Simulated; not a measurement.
# Mg started in the widest void in zincblende MgS, 65 atoms, charge +2

Wanted: path and barrier of the jump (PBEsol and HSE06).

Program: an electronic-structure code, PAW, plane waves. These are calculated values, not measurements.

## (1) The system as built

65 atoms (33 Mg, 32 S); a = 11.303 Å, b = 11.303 Å, c = 11.303 Å, α = 90.00°, β = 90.00°, γ = 90.00°. All atoms were shaken off their sites by about 0.02 Å along each axis; atoms next to an added one may be pushed further to make room. Defect site 1: (0.375, 0.375, 0.375).

Plan of the steps: (2) PBEsol relaxation at the single k point (¼, ¼, ¼), on 1 × NVIDIA GB200 with 8 threads of Arm Neoverse-V2; (3) HSE06 single point at the single k point (¼, ¼, ¼), on 1 × NVIDIA GB200 with 8 threads of Arm Neoverse-V2; (4) PBEsol band at the single k point (¼, ¼, ¼), on 1 × NVIDIA GB200 with 8 threads of Arm Neoverse-V2; (5) HSE06 single point at the single k point (¼, ¼, ¼), on 1 × NVIDIA GB200 with 8 threads of Arm Neoverse-V2.

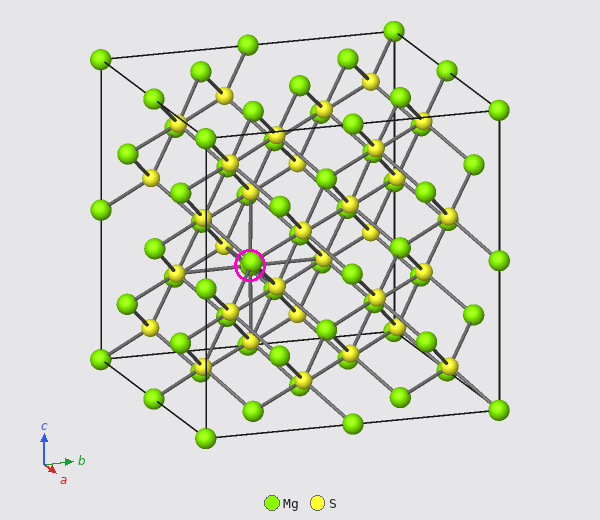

Start, viewed slightly off an axis; magnesium green, sulfur yellow. Rings mark the defect. Atoms on faces are repeated.

## (2) Relaxing the atoms with PBEsol

Contents of in.yaml:

```yaml
crystal:
  lattice:
    - [11.303065, 0.000000, 0.000000]
    - [0.000000, 11.303065, 0.000000]
    - [0.000000, 0.000000, 11.303065]
  atoms:
    - { symbol: Mg, position: [0.000773, 0.997968, 0.999819] }
    - { symbol: Mg, position: [0.002442, 0.998325, 0.498942] }
    - { symbol: Mg, position: [0.001486, 0.499912, 0.001055] }
    - { symbol: Mg, position: [0.999107, 0.497870, 0.500544] }
    - { symbol: Mg, position: [0.501939, 0.999693, 0.000252] }
    - { symbol: Mg, position: [0.501488, 0.003092, 0.500777] }
    - { symbol: Mg, position: [0.500692, 0.497670, 0.997475] }
    - { symbol: Mg, position: [0.498821, 0.498133, 0.500023] }
    - { symbol: Mg, position: [0.248756, 0.250619, 0.000888] }
    - { symbol: Mg, position: [0.250223, 0.252026, 0.499743] }
    - { symbol: Mg, position: [0.250909, 0.751332, 0.996899] }
    - { symbol: Mg, position: [0.248295, 0.749762, 0.498403] }
    - { symbol: Mg, position: [0.748856, 0.249940, 0.000577] }
    - { symbol: Mg, position: [0.750721, 0.246230, 0.499195] }
    - { symbol: Mg, position: [0.752246, 0.750591, 0.000086] }
    - { symbol: Mg, position: [0.749467, 0.751537, 0.498564] }
    - { symbol: Mg, position: [0.251935, 0.998445, 0.250258] }
    - { symbol: Mg, position: [0.247529, 0.002498, 0.749870] }
    - { symbol: Mg, position: [0.252509, 0.498476, 0.252299] }
    - { symbol: Mg, position: [0.247957, 0.501246, 0.747556] }
    - { symbol: Mg, position: [0.749118, 0.001843, 0.251292] }
    - { symbol: Mg, position: [0.752563, 0.001623, 0.752556] }
    - { symbol: Mg, position: [0.748189, 0.500413, 0.247909] }
    - { symbol: Mg, position: [0.747518, 0.499971, 0.751413] }
    - { symbol: Mg, position: [0.997034, 0.250938, 0.250054] }
    - { symbol: Mg, position: [0.003255, 0.250551, 0.750860] }
    - { symbol: Mg, position: [0.003263, 0.750227, 0.251628] }
    - { symbol: Mg, position: [0.997954, 0.748722, 0.749709] }
    - { symbol: Mg, position: [0.498089, 0.249723, 0.251116] }
    - { symbol: Mg, position: [0.498263, 0.250640, 0.749699] }
    - { symbol: Mg, position: [0.501009, 0.751561, 0.250440] }
    - { symbol: Mg, position: [0.497148, 0.748392, 0.750020] }
    - { symbol: Mg, position: [0.374688, 0.374198, 0.376603] }
    - { symbol: S, position: [0.124547, 0.122558, 0.126368] }
    - { symbol: S, position: [0.126928, 0.124823, 0.625931] }
    - { symbol: S, position: [0.126745, 0.623780, 0.125722] }
    - { symbol: S, position: [0.126047, 0.624318, 0.628462] }
    - { symbol: S, position: [0.624436, 0.123565, 0.127665] }
    - { symbol: S, position: [0.625847, 0.123556, 0.625276] }
    - { symbol: S, position: [0.625734, 0.625430, 0.125027] }
    - { symbol: S, position: [0.625724, 0.624296, 0.622024] }
    - { symbol: S, position: [0.374384, 0.375989, 0.124253] }
    - { symbol: S, position: [0.375992, 0.374949, 0.622596] }
    - { symbol: S, position: [0.377775, 0.874296, 0.124976] }
    - { symbol: S, position: [0.374484, 0.874186, 0.623921] }
    - { symbol: S, position: [0.874487, 0.376564, 0.125165] }
    - { symbol: S, position: [0.876036, 0.374539, 0.624620] }
    - { symbol: S, position: [0.876794, 0.873972, 0.124884] }
    - { symbol: S, position: [0.871695, 0.873653, 0.623159] }
    - { symbol: S, position: [0.374628, 0.122591, 0.373319] }
    - { symbol: S, position: [0.375822, 0.128127, 0.872708] }
    - { symbol: S, position: [0.373461, 0.625260, 0.377279] }
    - { symbol: S, position: [0.375086, 0.625442, 0.873624] }
    - { symbol: S, position: [0.873502, 0.127101, 0.376894] }
    - { symbol: S, position: [0.877666, 0.125233, 0.873077] }
    - { symbol: S, position: [0.878765, 0.625925, 0.378215] }
    - { symbol: S, position: [0.874508, 0.623174, 0.875745] }
    - { symbol: S, position: [0.121324, 0.375924, 0.374478] }
    - { symbol: S, position: [0.124279, 0.376007, 0.875756] }
    - { symbol: S, position: [0.127600, 0.873675, 0.375168] }
    - { symbol: S, position: [0.126751, 0.873848, 0.876813] }
    - { symbol: S, position: [0.622548, 0.375958, 0.372346] }
    - { symbol: S, position: [0.624056, 0.374476, 0.876782] }
    - { symbol: S, position: [0.622869, 0.877113, 0.373368] }
    - { symbol: S, position: [0.622825, 0.875866, 0.875547] }
  symmetry: { detect: false }
kpoints:
  mp_grid: { grid: [1, 1, 1], shift: [0.25, 0.25, 0.25] }
hamiltonian:
  xc: pbesol
total_charge: 2
scf:
  occupations: { method: fermi_dirac, width: 0.01 }
relax:
  f_tol: 0.03
  max_steps: 80
  escape_saddle: false
  adjacent_minimum: "off"
output:
  forces: true
  eigenvalues: true
  populations: true
  charged_corrections: { epsilon: 8 }
```

Run with:

```console
$ dft run in.yaml --threads 8 --pin off --max-ram 118750MiB --runs-dir r --events-out ev --progress --plain --backend cuda --devices 0, --max-vram 170GiB
```

Only the run's report was kept, not its log:

| item | value |
| --- | --- |
| plane waves | 28257 |
| k points | 1 |
| bands | 325 |
| electrons | 520 |
| SCF iterations of the last step | 5 |
| free energy (eV) | -91514.5829 |
| E at zero smearing (eV) | -91514.5829 |
| Fermi energy (eV) | 5.130 |
| largest force (eV/Å) | 0.004 on atom 35 |
| monopole term (eV) | 0.904 |

Wall time 3.8 s (1 × NVIDIA GB200 with 8 threads of Arm Neoverse-V2, shared host); peak host memory 1.9 GiB.

Step by step:

| accepted step | energy change (eV) | largest force component (eV/Å) | SCF cycles |
| --- | --- | --- | --- |
| 1 | 0.000 | 2.203 | 6 |
| 2 | -2.678 | 0.867 | 5 |
| 3 | -3.422 | 0.207 | 5 |
| 4 | -3.437 | 0.043 | 5 |
| 5 | -3.438 | 0.003 | 5 |

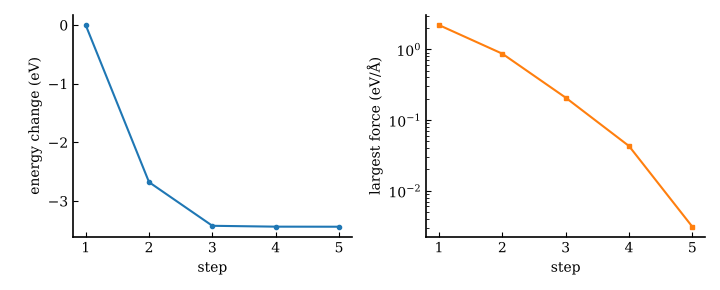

Energy and largest force component along the relaxation.

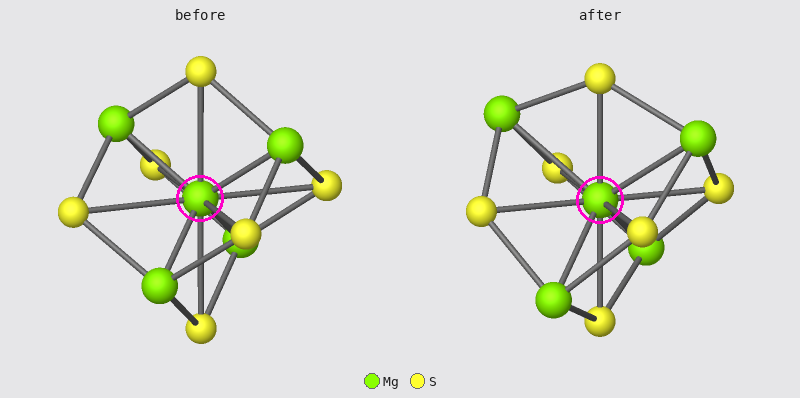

Close-up of the defect before (left) and after (right) the relaxation. The placed atom is ringed.

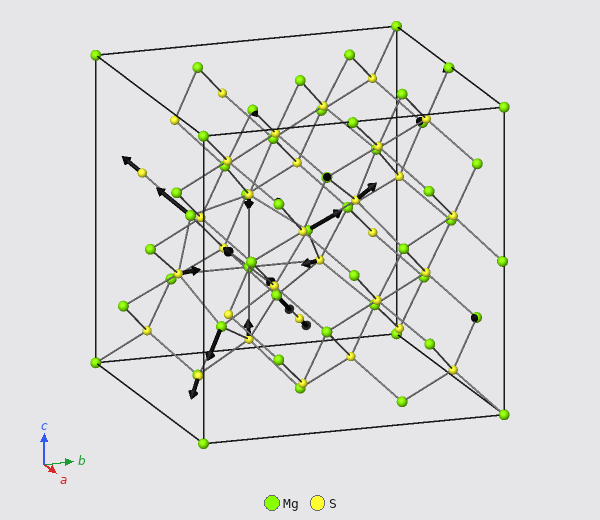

The relaxed cell; black arrows show the larger shifts of the atoms, drawn 4 times longer.

The shell about the placed atom Mg33 (Å):

| atom | before (Å) | after (Å) | own shift (Å) |
| --- | --- | --- | --- |
| S62 | 2.802 | 2.656 | 0.144 |
| S43 | 2.781 | 2.656 | 0.141 |
| S52 | 2.838 | 2.656 | 0.174 |
| S50 | 2.844 | 2.659 | 0.196 |
| S42 | 2.852 | 2.659 | 0.178 |
| S58 | 2.864 | 2.660 | 0.211 |
| Mg29 | 2.437 | 2.800 | 0.370 |
| Mg10 | 2.413 | 2.800 | 0.369 |

Spacing of the frontier levels at the single k point (¼, ¼, ¼): 3.77 eV (3.240 to 7.013 eV). This point lies off Γ, so the spacing can exceed the gap by much.

## (3) HSE06 on the final geometry

Contents of in.yaml:

```yaml
crystal:
  lattice:
    - [11.303065, 0.000000, 0.000000]
    - [0.000000, 11.303065, 0.000000]
    - [0.000000, 0.000000, 11.303065]
  atoms:
    - { symbol: Mg, position: [0.999865, 0.999756, 0.999879] }
    - { symbol: Mg, position: [0.996135, 0.996005, 0.498000] }
    - { symbol: Mg, position: [0.996126, 0.497893, 0.996138] }
    - { symbol: Mg, position: [0.002209, 0.500378, 0.500487] }
    - { symbol: Mg, position: [0.498033, 0.996014, 0.996110] }
    - { symbol: Mg, position: [0.500465, 0.002106, 0.500495] }
    - { symbol: Mg, position: [0.500475, 0.500376, 0.002218] }
    - { symbol: Mg, position: [0.518278, 0.518085, 0.518300] }
    - { symbol: Mg, position: [0.249496, 0.249393, 0.002120] }
    - { symbol: Mg, position: [0.232005, 0.231912, 0.517824] }
    - { symbol: Mg, position: [0.251757, 0.753653, 0.996179] }
    - { symbol: Mg, position: [0.249614, 0.747819, 0.500493] }
    - { symbol: Mg, position: [0.753755, 0.251654, 0.996201] }
    - { symbol: Mg, position: [0.747943, 0.249494, 0.500482] }
    - { symbol: Mg, position: [0.750024, 0.749920, 0.000016] }
    - { symbol: Mg, position: [0.753932, 0.753850, 0.498147] }
    - { symbol: Mg, position: [0.249495, 0.001986, 0.249478] }
    - { symbol: Mg, position: [0.251769, 0.996098, 0.753767] }
    - { symbol: Mg, position: [0.232050, 0.517798, 0.232085] }
    - { symbol: Mg, position: [0.249622, 0.500365, 0.747942] }
    - { symbol: Mg, position: [0.753756, 0.996109, 0.251758] }
    - { symbol: Mg, position: [0.750042, 0.999908, 0.750025] }
    - { symbol: Mg, position: [0.747913, 0.500362, 0.249622] }
    - { symbol: Mg, position: [0.753932, 0.498082, 0.753955] }
    - { symbol: Mg, position: [0.002102, 0.249385, 0.249487] }
    - { symbol: Mg, position: [0.996206, 0.251658, 0.753757] }
    - { symbol: Mg, position: [0.996212, 0.753644, 0.251757] }
    - { symbol: Mg, position: [0.999987, 0.749928, 0.750031] }
    - { symbol: Mg, position: [0.517855, 0.231928, 0.232014] }
    - { symbol: Mg, position: [0.500463, 0.249504, 0.747934] }
    - { symbol: Mg, position: [0.500441, 0.747831, 0.249627] }
    - { symbol: Mg, position: [0.498202, 0.753828, 0.753934] }
    - { symbol: Mg, position: [0.375239, 0.375090, 0.375235] }
    - { symbol: S, position: [0.125455, 0.125349, 0.125460] }
    - { symbol: S, position: [0.113696, 0.113576, 0.636141] }
    - { symbol: S, position: [0.113702, 0.636024, 0.113689] }
    - { symbol: S, position: [0.125651, 0.624461, 0.624602] }
    - { symbol: S, position: [0.636153, 0.113586, 0.113685] }
    - { symbol: S, position: [0.624572, 0.125536, 0.624584] }
    - { symbol: S, position: [0.624565, 0.624479, 0.125659] }
    - { symbol: S, position: [0.636702, 0.636576, 0.636659] }
    - { symbol: S, position: [0.375026, 0.374953, 0.139976] }
    - { symbol: S, position: [0.375056, 0.374950, 0.610184] }
    - { symbol: S, position: [0.375033, 0.874917, 0.127912] }
    - { symbol: S, position: [0.375138, 0.874969, 0.622188] }
    - { symbol: S, position: [0.874991, 0.374910, 0.127952] }
    - { symbol: S, position: [0.875085, 0.375011, 0.622187] }
    - { symbol: S, position: [0.875031, 0.874909, 0.124573] }
    - { symbol: S, position: [0.875126, 0.875022, 0.625633] }
    - { symbol: S, position: [0.375044, 0.139833, 0.375013] }
    - { symbol: S, position: [0.375024, 0.127841, 0.875023] }
    - { symbol: S, position: [0.375127, 0.610062, 0.375146] }
    - { symbol: S, position: [0.375135, 0.622073, 0.875090] }
    - { symbol: S, position: [0.875018, 0.127823, 0.375026] }
    - { symbol: S, position: [0.875029, 0.124451, 0.875037] }
    - { symbol: S, position: [0.875106, 0.622062, 0.375112] }
    - { symbol: S, position: [0.875131, 0.625538, 0.875147] }
    - { symbol: S, position: [0.139943, 0.374935, 0.375026] }
    - { symbol: S, position: [0.127943, 0.374917, 0.875018] }
    - { symbol: S, position: [0.127967, 0.874887, 0.375024] }
    - { symbol: S, position: [0.124554, 0.874924, 0.875020] }
    - { symbol: S, position: [0.610188, 0.374938, 0.375100] }
    - { symbol: S, position: [0.622159, 0.375013, 0.875103] }
    - { symbol: S, position: [0.622169, 0.875012, 0.375109] }
    - { symbol: S, position: [0.625672, 0.875016, 0.875115] }
  symmetry: { detect: false }
kpoints:
  mp_grid: { grid: [1, 1, 1], shift: [0.25, 0.25, 0.25] }
hamiltonian:
  xc: hse06
total_charge: 2
scf:
  occupations: { method: fermi_dirac, width: 0.01 }
output:
  forces: true
  eigenvalues: true
  populations: true
  charged_corrections: { epsilon: 8 }
  eigenstates: { kpoints: [[0.25, 0.25, 0.25]], e_range: [-6.0, 6.0], localisation: true }
```

Run with:

```console
$ dft run in.yaml --threads 8 --pin off --max-ram 118750MiB --runs-dir r --events-out ev --progress --plain --backend cuda --devices 0, --max-vram 170GiB
```

The log of this run was not kept. Its report gave:

| item | value |
| --- | --- |
| plane waves | 28257 |
| k points | 1 |
| bands | 325 |
| electrons | 520 |
| SCF iterations | 18 |
| outer exchange loops | 3 |
| free energy (eV) | -92485.2467 |
| E at zero smearing (eV) | -92485.2467 |
| Fermi energy (eV) | 5.053 |
| largest force (eV/Å) | 0.096 on atom 41 |
| monopole term (eV) | 0.904 |

Run time: 16 s. Hardware: 1 × NVIDIA GB200 with 8 threads of Arm Neoverse-V2, shared host; peak host memory 3.8 GiB.

Spacing of the frontier levels at the single k point (¼, ¼, ¼): 4.95 eV (2.575 to 7.523 eV). This point lies off Γ, so the spacing can exceed the gap by much.

The states next to the gap (eigenstates.tsv), from the top filled level:

| level (eV) | spin | filling | atoms sharing it | main element | its share | largest atom |
| --- | --- | --- | --- | --- | --- | --- |
| -0.23 | both | 2.00 | 18.8 | S | 0.83 | – |
| -0.10 | both | 2.00 | 26.0 | S | 0.85 | – |
| -0.10 | both | 2.00 | 26.0 | S | 0.85 | – |
| -0.10 | both | 2.00 | 32.3 | S | 0.85 | – |
| 0.00 | both | 2.00 | 33.8 | S | 0.86 | – |
| 0.00 | both | 2.00 | 33.9 | S | 0.86 | – |
| 4.95 | both | 0.00 | 30.3 | Mg | 0.61 | Mg33 (0.13) |
| 5.10 | both | 0.00 | 41.5 | Mg | 0.58 | – |

Forces by HSE06 reach 0.10 eV/Å at most on these atoms (on S41).

## (4) The band

Changes to in.yaml since step 3:

```diff
@@ -75,3 +75,3 @@
 hamiltonian:
-  xc: hse06
+  xc: pbesol
 total_charge: 2
@@ -79,7 +79,72 @@
   occupations: { method: fermi_dirac, width: 0.01 }
-output:
-  forces: true
-  eigenvalues: true
-  populations: true
-  charged_corrections: { epsilon: 8 }
-  eigenstates: { kpoints: [[0.25, 0.25, 0.25]], e_range: [-6.0, 6.0], localisation: true }
+neb:
+  images: 5
+  f_tol: 0.06
+  max_iterations: 90
+  relax_end_points: true
+  final_atoms:
+    - { symbol: Mg, position: [0.999865, 0.999756, 0.999879] }
+    - { symbol: Mg, position: [0.996135, 0.996005, 0.498000] }
+    - { symbol: Mg, position: [0.996126, 0.497893, 0.996138] }
+    - { symbol: Mg, position: [0.002209, 0.500378, 0.500487] }
+    - { symbol: Mg, position: [0.498033, 0.996014, 0.996110] }
+    - { symbol: Mg, position: [0.500465, 0.002106, 0.500495] }
+    - { symbol: Mg, position: [0.500475, 0.500376, 0.002218] }
+    - { symbol: Mg, position: [0.518278, 0.518085, 0.518300] }
+    - { symbol: Mg, position: [0.249496, 0.249393, 0.002120] }
+    - { symbol: Mg, position: [0.232005, 0.231912, 0.517824] }
+    - { symbol: Mg, position: [0.251757, 0.753653, 0.996179] }
+    - { symbol: Mg, position: [0.249614, 0.747819, 0.500493] }
+    - { symbol: Mg, position: [0.753755, 0.251654, 0.996201] }
+    - { symbol: Mg, position: [0.747943, 0.249494, 0.500482] }
+    - { symbol: Mg, position: [0.750024, 0.749920, 0.000016] }
+    - { symbol: Mg, position: [0.753932, 0.753850, 0.498147] }
+    - { symbol: Mg, position: [0.249495, 0.001986, 0.249478] }
+    - { symbol: Mg, position: [0.251769, 0.996098, 0.753767] }
+    - { symbol: Mg, position: [0.232050, 0.517798, 0.232085] }
+    - { symbol: Mg, position: [0.249622, 0.500365, 0.747942] }
+    - { symbol: Mg, position: [0.753756, 0.996109, 0.251758] }
+    - { symbol: Mg, position: [0.750042, 0.999908, 0.750025] }
+    - { symbol: Mg, position: [0.747913, 0.500362, 0.249622] }
+    - { symbol: Mg, position: [0.753932, 0.498082, 0.753955] }
+    - { symbol: Mg, position: [0.002102, 0.249385, 0.249487] }
+    - { symbol: Mg, position: [0.996206, 0.251658, 0.753757] }
+    - { symbol: Mg, position: [0.996212, 0.753644, 0.251757] }
+    - { symbol: Mg, position: [0.999987, 0.749928, 0.750031] }
+    - { symbol: Mg, position: [0.517855, 0.231928, 0.232014] }
+    - { symbol: Mg, position: [0.500463, 0.249504, 0.747934] }
+    - { symbol: Mg, position: [0.500441, 0.747831, 0.249627] }
+    - { symbol: Mg, position: [0.498202, 0.753828, 0.753934] }
+    - { symbol: Mg, position: [0.500239, 0.500090, 0.250235] }
+    - { symbol: S, position: [0.125455, 0.125349, 0.125460] }
+    - { symbol: S, position: [0.113696, 0.113576, 0.636141] }
+    - { symbol: S, position: [0.113702, 0.636024, 0.113689] }
+    - { symbol: S, position: [0.125651, 0.624461, 0.624602] }
+    - { symbol: S, position: [0.636153, 0.113586, 0.113685] }
+    - { symbol: S, position: [0.624572, 0.125536, 0.624584] }
+    - { symbol: S, position: [0.624565, 0.624479, 0.125659] }
+    - { symbol: S, position: [0.636702, 0.636576, 0.636659] }
+    - { symbol: S, position: [0.375026, 0.374953, 0.139976] }
+    - { symbol: S, position: [0.375056, 0.374950, 0.610184] }
+    - { symbol: S, position: [0.375033, 0.874917, 0.127912] }
+    - { symbol: S, position: [0.375138, 0.874969, 0.622188] }
+    - { symbol: S, position: [0.874991, 0.374910, 0.127952] }
+    - { symbol: S, position: [0.875085, 0.375011, 0.622187] }
+    - { symbol: S, position: [0.875031, 0.874909, 0.124573] }
+    - { symbol: S, position: [0.875126, 0.875022, 0.625633] }
+    - { symbol: S, position: [0.375044, 0.139833, 0.375013] }
+    - { symbol: S, position: [0.375024, 0.127841, 0.875023] }
+    - { symbol: S, position: [0.375127, 0.610062, 0.375146] }
+    - { symbol: S, position: [0.375135, 0.622073, 0.875090] }
+    - { symbol: S, position: [0.875018, 0.127823, 0.375026] }
+    - { symbol: S, position: [0.875029, 0.124451, 0.875037] }
+    - { symbol: S, position: [0.875106, 0.622062, 0.375112] }
+    - { symbol: S, position: [0.875131, 0.625538, 0.875147] }
+    - { symbol: S, position: [0.139943, 0.374935, 0.375026] }
+    - { symbol: S, position: [0.127943, 0.374917, 0.875018] }
+    - { symbol: S, position: [0.127967, 0.874887, 0.375024] }
+    - { symbol: S, position: [0.124554, 0.874924, 0.875020] }
+    - { symbol: S, position: [0.610188, 0.374938, 0.375100] }
+    - { symbol: S, position: [0.622159, 0.375013, 0.875103] }
+    - { symbol: S, position: [0.622169, 0.875012, 0.375109] }
+    - { symbol: S, position: [0.625672, 0.875016, 0.875115] }
```

Run with:

```console
$ dft run in.yaml --threads 8 --pin off --max-ram 118750MiB --runs-dir r --events-out ev --progress --plain --backend cuda --devices 0, --max-vram 170GiB
```

The log of this run was not kept. Its report gave:

| item | value |
| --- | --- |
| plane waves | 28257 |
| k points | 1 |
| bands | 325 |
| electrons | 520 |
| SCF iterations of the last step | 6 |
| free energy (eV) | -91513.8960 |
| E at zero smearing (eV) | -91513.8960 |
| Fermi energy (eV) | 5.040 |
| largest force (eV/Å) | 0.023 on atom 19 |

Run time: 16 s. Hardware: 1 × NVIDIA GB200 with 8 threads of Arm Neoverse-V2, shared host; peak host memory 2.7 GiB.

The converged band, image by image:

| image | path (Å) | energy (eV) | Mg33: x | y | z (Å) |
| --- | --- | --- | --- | --- | --- |
| 0 | 0.00 | 0.000 | 4.241 | 4.240 | 4.241 |
| 1 | 0.48 | 0.143 | 4.419 | 4.418 | 4.063 |
| 2 | 0.96 | 0.495 | 4.655 | 4.654 | 3.826 |
| 3 | 1.44 | 0.687 | 4.911 | 4.910 | 3.569 |
| 4 | 1.99 | 0.377 | 5.211 | 5.210 | 3.268 |
| 5 | 2.54 | -0.223 | 5.492 | 5.490 | 2.987 |
| 6 | 3.09 | -0.384 | 5.651 | 5.649 | 2.827 |

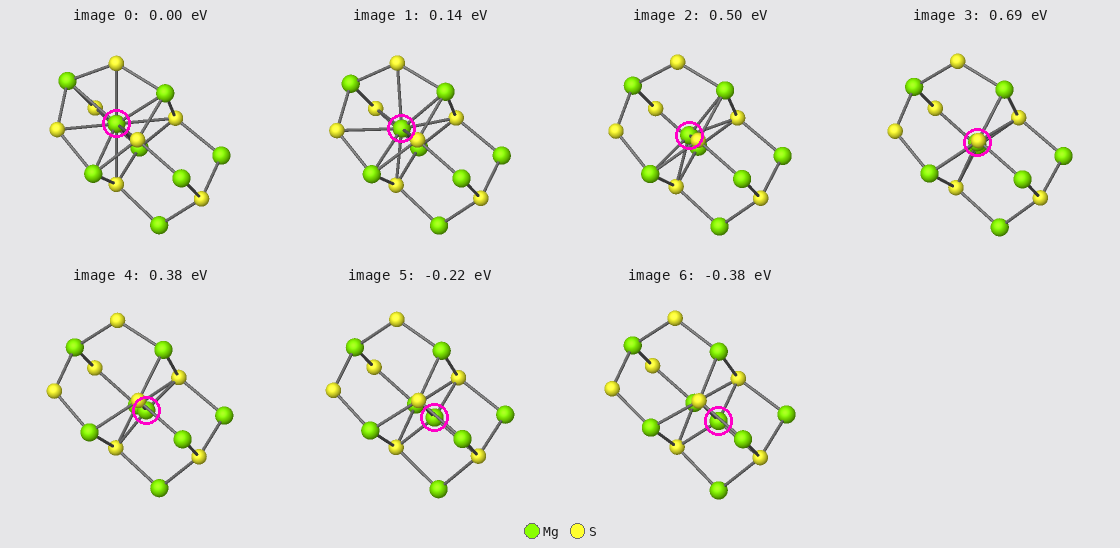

The atoms about the path in each image; Mg33 is ringed.

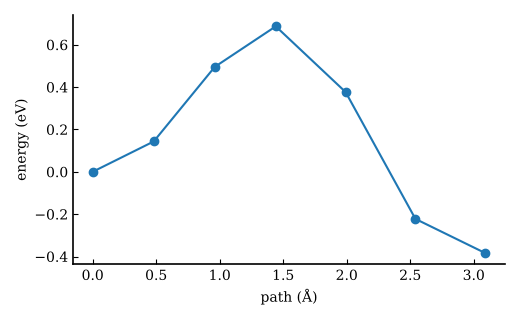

Energy along the path.

At the highest image the nearest atoms to Mg33 are S52 at 2.33 Å, S62 at 2.33 Å, S42 at 2.34 Å, Mg29 at 2.78 Å, Mg19 at 2.78 Å.

The barrier read from these images is 0.69 eV, at the single k point (¼, ¼, ¼) in a cell of 65 atoms.

[end of part 1 of 2]
